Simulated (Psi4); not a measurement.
# Single-point calculation, with input and output: CH$_{6}$SSi$_{2}$

The run: single-point calculation of CH$_{6}$SSi$_{2}$, SMILES C[SiH]1[SiH2]S1. Method and program: HF/def2-TZVPP, RHF (Psi4 1.11).

The geometry comes from this level: PBE0-D4/def2-TZVP.

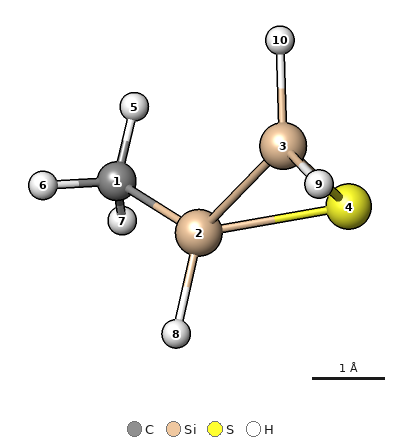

The structure (ball-and-stick view, seen at a tilt; atoms are numbered from 1 in the order of the input).

**Input (calc.py)**
```python
import psi4

psi4.set_memory(1600000000)
psi4.set_num_threads(1)
psi4.set_output_file('psi4.out', False)

geom = psi4.geometry("""
0 1
C     -1.338900     0.779600    -0.768600
Si    -0.420200    -0.492300     0.235000
Si     1.740100    -0.316300     0.822400
S      1.114600    -1.600900    -0.791700
H     -0.641000     1.400600    -1.332000
H     -1.933200     1.422000    -0.113800
H     -2.015100     0.289100    -1.473100
H     -1.336300    -1.346400     1.031600
H      2.330900    -1.018700     1.986900
H      2.582200     0.832000     0.406300
symmetry c1
""")

psi4.set_options({
    'basis': 'def2-TZVPP',
    'scf_type': 'df',
    'guess': 'core',
})

E, wfn = psi4.energy('scf', return_wfn=True)
print('E =', round(E, 9))
```

Machine: 1 thread of Intel Xeon (Sapphire Rapids), 16 GiB of memory available, shared host.

Launch command:
```bash
python calc.py
```

**Output**
```
Psi4 1.11 release

   => Loading Basis Set <=

    Name: DEF2-TZVPP
    Role: ORBITAL
    Keyword: BASIS

         ---------------------------------------------------------
                                   SCF
                              RHF Reference
                        1 Threads,   1525 MiB Core
         ---------------------------------------------------------

  ==> Geometry <==

    Molecular point group: c1
    Full point group: C1

    Geometry (in Angstrom), charge = 0, multiplicity = 1:

       Center              X                  Y                   Z               Mass
    ------------   -----------------  -----------------  -----------------  -----------------
         C           -1.862388612663     1.372771406146    -0.726675800333    12.000000000000
         SI          -0.943688612663     0.100871406146     0.276924199667    27.976926534650
         SI           1.216611387337     0.276871406146     0.864324199667    27.976926534650
         S            0.591111387337    -1.007728593854    -0.749775800333    31.972071174400
         H           -1.164488612663     1.993771406146    -1.290075800333     1.007825032230
         H           -2.456688612663     2.015171406146    -0.071875800333     1.007825032230
         H           -2.538588612663     0.882271406146    -1.431175800333     1.007825032230
         H           -1.859788612663    -0.753228593854     1.073524199667     1.007825032230
         H            1.807411387337    -0.425528593854     2.028824199667     1.007825032230
         H            2.058711387337     1.425171406146     0.448224199667     1.007825032230

  Running in c1 symmetry.

  Rotational constants: A =      0.17361  B =      0.08676  C =      0.06785 [cm^-1]
  Rotational constants: A =   5204.70777  B =   2601.13395  C =   2034.09544 [MHz]
  Nuclear repulsion =  272.095326217131799

  Charge       = 0
  Multiplicity = 1
  Electrons    = 56
  Nalpha       = 28
  Nbeta        = 28

  ==> Algorithm <==

  SCF Algorithm Type is DF.
  DIIS enabled.
  MOM disabled.
  Fractional occupation disabled.
  Guess Type is CORE.
  Energy threshold   = 1.00e-06
  Density threshold  = 1.00e-06
  Integral threshold = 1.00e-12

  ==> Primary Basis <==

  Basis Set: DEF2-TZVPP
    Blend: DEF2-TZVPP
    Number of shells: 89
    Number of basis functions: 241
    Number of Cartesian functions: 270
    Spherical Harmonics?: true
    Max angular momentum: 3

   => Loading Basis Set <=

    Name: (DEF2-TZVPP AUX)
    Role: JKFIT
    Keyword: DF_BASIS_SCF

  ==> Integral Setup <==

  DFHelper Memory: AOs need 0.241 GiB; user supplied 1.118 GiB.
  SCF_SUBTYPE=INCORE selected. In-core MEM_DF algorithm will be used.
  Using in-core AOs.

  ==> MemDFJK: Density-Fitted J/K Matrices <==

    J tasked:                   Yes
    K tasked:                   Yes
    wK tasked:                   No
    Memory [MiB]:              1144
    Algorithm:                 Core
    Schwarz Cutoff:           1E-12
    Mask sparsity (%):       7.6720
    Fitting Condition:        1E-10

   => Auxiliary Basis Set <=

  Basis Set: (DEF2-TZVPP AUX)
    Blend: DEF2-UNIVERSAL-JKFIT
    Number of shells: 175
    Number of basis functions: 567
    Number of Cartesian functions: 674
    Spherical Harmonics?: true
    Max angular momentum: 4

  Minimum eigenvalue in the overlap matrix is 4.4913885798E-04.
  Reciprocal condition number of the overlap matrix is 6.0592200634E-05.
    Using symmetric orthogonalization.

  ==> Pre-Iterations <==

  SCF Guess: Core (One-Electron) Hamiltonian.

   -------------------------------------------------------
    Irrep   Nso     Nmo     Nalpha   Nbeta   Ndocc  Nsocc
   -------------------------------------------------------
     A        241     241      28      28      28       0
   -------------------------------------------------------
    Total     241     241      28      28      28       0
   -------------------------------------------------------

  ==> Iterations <==

                           Total Energy        Delta E     RMS |[F,P]|

   @DF-RHF iter   1:  -786.41470569247690   -7.86415e+02   1.29113e-01 ADIIS
   @DF-RHF iter   2:  -705.14354960811841    8.12712e+01   6.26642e-02 ADIIS/DIIS
   @DF-RHF iter   3:  -990.09935069004189   -2.84956e+02   2.36598e-02 ADIIS/DIIS
   @DF-RHF iter   4:  -969.26252244788009    2.08368e+01   3.13980e-02 ADIIS/DIIS
   @DF-RHF iter   5: -1015.70979867253664   -4.64473e+01   5.78327e-03 ADIIS/DIIS
   @DF-RHF iter   6: -1016.42486074570297   -7.15062e-01   3.47184e-03 ADIIS/DIIS
   @DF-RHF iter   7: -1016.81824961802181   -3.93389e-01   6.61965e-04 ADIIS/DIIS
   @DF-RHF iter   8: -1016.83914291408564   -2.08933e-02   2.13421e-04 ADIIS/DIIS
   @DF-RHF iter   9: -1016.84165527849621   -2.51236e-03   7.00130e-05 DIIS
   @DF-RHF iter  10: -1016.84203776886034   -3.82490e-04   2.89770e-05 DIIS
   @DF-RHF iter  11: -1016.84211899871627   -8.12299e-05   9.21652e-06 DIIS
   @DF-RHF iter  12: -1016.84212924842177   -1.02497e-05   3.08779e-06 DIIS
   @DF-RHF iter  13: -1016.84213030125761   -1.05284e-06   1.10191e-06 DIIS
   @DF-RHF iter  14: -1016.84213044096487   -1.39707e-07   2.71177e-07 DIIS
  Energy and wave function converged.

  ==> Post-Iterations <==

    Orbital Energies [Eh]
    ---------------------

    Doubly Occupied:

       1A    -91.924190     2A    -68.792677     3A    -68.792636
       4A    -11.222692     5A     -8.931020     6A     -6.611955
       7A     -6.611346     8A     -6.610902     9A     -6.141326
      10A     -6.141054    11A     -4.248082    12A     -4.247831
      13A     -4.247785    14A     -4.246867    15A     -4.246789
      16A     -4.246531    17A     -0.976934    18A     -0.943842
      19A     -0.691983    20A     -0.651522    21A     -0.577475
      22A     -0.572732    23A     -0.510823    24A     -0.494747
      25A     -0.474106    26A     -0.424003    27A     -0.363762
      28A     -0.341252

    Virtual:

      29A      0.107660    30A      0.113974    31A      0.120452
      32A      0.141176    33A      0.149834    34A      0.161888
      35A      0.201461    36A      0.204356    37A      0.223163
      38A      0.230027    39A      0.249530    40A      0.263834
      41A      0.269761    42A      0.272920    43A      0.305276
      44A      0.313207    45A      0.324057    46A      0.336145
      47A      0.343397    48A      0.351312    49A      0.369153
      50A      0.402714    51A      0.428371    52A      0.443463
      53A      0.449752    54A      0.461112    55A      0.496401
      56A      0.513504    57A      0.525024    58A      0.549487
      59A      0.552353    60A      0.566688    61A      0.610573
      62A      0.620148    63A      0.650693    64A      0.673142
      65A      0.685123    66A      0.708763    67A      0.717451
      68A      0.731276    69A      0.747637    70A      0.750704
      71A      0.785999    72A      0.791186    73A      0.813249
      74A      0.904542    75A      0.937461    76A      0.964795
      77A      0.994223    78A      1.014712    79A      1.029082
      80A      1.039058    81A      1.043707    82A      1.058700
      83A      1.075650    84A      1.101522    85A      1.107869
      86A      1.116124    87A      1.141888    88A      1.170739
      89A      1.180482    90A      1.181788    91A      1.228205
      92A      1.239374    93A      1.265888    94A      1.278906
      95A      1.285907    96A      1.301243    97A      1.328838
      98A      1.341902    99A      1.361501   100A      1.374665
     101A      1.390911   102A      1.427122   103A      1.450056
     104A      1.456297   105A      1.477263   106A      1.511876
     107A      1.520393   108A      1.531649   109A      1.559385
     110A      1.572100   111A      1.595219   112A      1.614103
     113A      1.640635   114A      1.658991   115A      1.673322
     116A      1.694177   117A      1.706126   118A      1.728719
     119A      1.740249   120A      1.763556   121A      1.781060
     122A      1.807628   123A      1.824693   124A      1.834731
     125A      1.856888   126A      1.876043   127A      1.910934
     128A      1.915040   129A      1.931687   130A      1.968850
     131A      2.039711   132A      2.051362   133A      2.077625
     134A      2.083809   135A      2.153105   136A      2.177641
     137A      2.217242   138A      2.276781   139A      2.297759
     140A      2.323296   141A      2.391060   142A      2.408004
     143A      2.475573   144A      2.565675   145A      2.614697
     146A      2.812593   147A      2.836044   148A      2.845419
     149A      2.889608   150A      2.961256   151A      3.081008
     152A      3.114495   153A      3.130355   154A      3.206255
     155A      3.233901   156A      3.262904   157A      3.278648
     158A      3.291693   159A      3.339765   160A      3.418918
     161A      3.468415   162A      3.509891   163A      3.580866
     164A      3.597466   165A      3.608216   166A      3.639418
     167A      3.669359   168A      3.688501   169A      3.729273
     170A      3.754871   171A      3.766042   172A      3.802380
     173A      3.813953   174A      3.831023   175A      3.863391
     176A      3.868490   177A      3.912810   178A      3.968461
     179A      4.009451   180A      4.119277   181A      4.122825
     182A      4.132154   183A      4.153710   184A      4.168784
     185A      4.185944   186A      4.220171   187A      4.242450
     188A      4.254490   189A      4.289654   190A      4.305326
     191A      4.336684   192A      4.386760   193A      4.392523
     194A      4.422501   195A      4.423705   196A      4.432567
     197A      4.550559   198A      4.557847   199A      4.774993
     200A      4.816469   201A      4.839288   202A      4.848369
     203A      4.863673   204A      4.886720   205A      4.913825
     206A      4.968462   207A      4.980693   208A      4.986948
     209A      5.061330   210A      5.335978   211A      5.368938
     212A      5.421254   213A      5.431798   214A      5.440076
     215A      5.453639   216A      5.478909   217A      5.531541
     218A      5.573789   219A      5.637112   220A      5.675697
     221A      5.708053   222A      5.977639   223A      5.985003
     224A      6.749126   225A      6.809252   226A      7.224595
     227A      7.250106   228A      7.258383   229A      7.304992
     230A      7.321332   231A      7.358960   232A      7.389305
     233A      7.448505   234A      7.500111   235A      9.646907
     236A      9.847770   237A     10.083657   238A     12.113440
     239A     12.518232   240A     19.432650   241A     24.503126

    Final Occupation by Irrep:
              A
    DOCC [    28 ]
    NA   [    28 ]
    NB   [    28 ]

  @DF-RHF Final Energy: -1016.84213044096487

   => Energetics <=

    Nuclear Repulsion Energy =            272.0953262171317988
    One-Electron Energy =               -1949.3011395918861126
    Two-Electron Energy =                 660.3636829337895051
    Total Energy =                      -1016.8421304409648656

Computation Completed

Properties will be evaluated at   0.000000,   0.000000,   0.000000 [a0]

Properties computed using the SCF density matrix

 Multipole Moments:

 ------------------------------------------------------------------------------------
     Multipole            Electronic (a.u.)      Nuclear  (a.u.)        Total (a.u.)
 ------------------------------------------------------------------------------------

 L = 1.  Multiply by 2.5417464519 to convert [e a0] to [Debye]
 Dipole X            :          3.4213618           -3.8721666           -0.4508047
 Dipole Y            :         -4.0905692            4.7980123            0.7074431
 Dipole Z            :         -0.3614171            0.7151766            0.3537595
 Magnitude           :                                                    0.9104100

 ------------------------------------------------------------------------------------

	total time  =          4 seconds =       0.07 minutes
```

**Standard output**
```
E = -1016.842130441
```

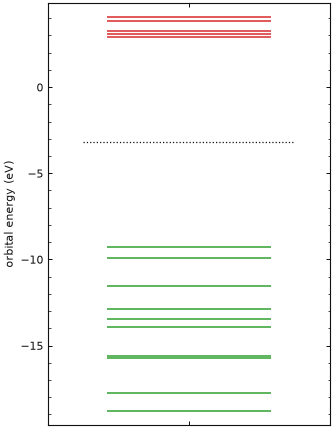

Orbital energies near the frontier; the dotted line parts filled from empty levels, and levels within 0.02 eV of each other stand side by side. Highest filled −9.29 eV, lowest empty 2.93 eV, 12.22 eV apart.

**Summary**

```json
{"quantity": "outcome", "value": "converged"}
{"quantity": "total energy", "value": "−1016.842130 hartree"}
{"quantity": "basis functions", "value": "241"}
{"quantity": "HOMO", "value": "−9.29 eV"}
{"quantity": "LUMO", "value": "2.93 eV"}
{"quantity": "dipole moment", "value": "2.31 D"}
{"quantity": "wall time", "value": "4.8 s"}
{"quantity": "peak memory", "value": "0.51 GiB"}
```
